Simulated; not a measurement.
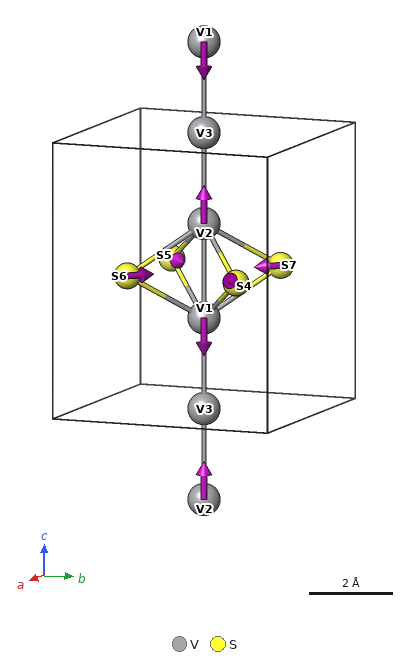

This is a relaxation of crystalline V3S4 (a generated structure, set up in P4/mmm) (coarse preliminary run). The starting structure is drawn; purple arrows show the displacements (the part carried along by the change of the cell is left out), magnified 20 times.

The picture is a ball-and-stick view of the cell of the calculation, seen slightly off an axis.

All numbers below come from an electronic-structure code, DFT PBE, scalar-relativistic, plane waves, PAW. Settings: plane-wave cutoff 420 eV; k-point mesh 4 × 4 × 4; occupations gaussian; smearing width 0.1 eV; collinear spin; cell and atoms relaxed; force threshold 0.04 eV/Å; at most 70 steps.

> What did the optimiser do to the structure, and how much energy did it gain?

The energy falls by 6.8 meV per atom in 2 accepted moves (3 points after the start). Largest force component: 0.64 eV/Å at the start, 0.033 eV/Å at the end. The pressure goes from 0.22 to −0.06 GPa. The SCF was repeated once at an unchanged geometry on a basis and grid sized afresh for the cell, which shifted the energy by less than 0.05 meV per atom at most. The largest moves relative to the cell, 0.048 Å, are those of V1 and V2. V1 goes along −c. By element the largest moves are V 0.048 Å, S 0.036 Å. Cell: a = b 5.659 → 5.638 Å (−0.4 %), c 6.818 → 6.912 Å (+1.4 %). Volume +0.6 %. Among the contacts that change: V1–V2 2.332 → 2.459 Å, V1–V3 2.243 → 2.226 Å, V1–S4 2.337 → 2.332 Å. Among the angles between lasting bonds that change: S4–V1–S5 120.1° → 116.4°, V1–S6–V2 59.9° → 63.6°. The space group stays P4/mmm (No. 123). The run took 2.3 min on 1 thread of Arm Neoverse V1, on a shared host, peak memory 0.61 GiB.
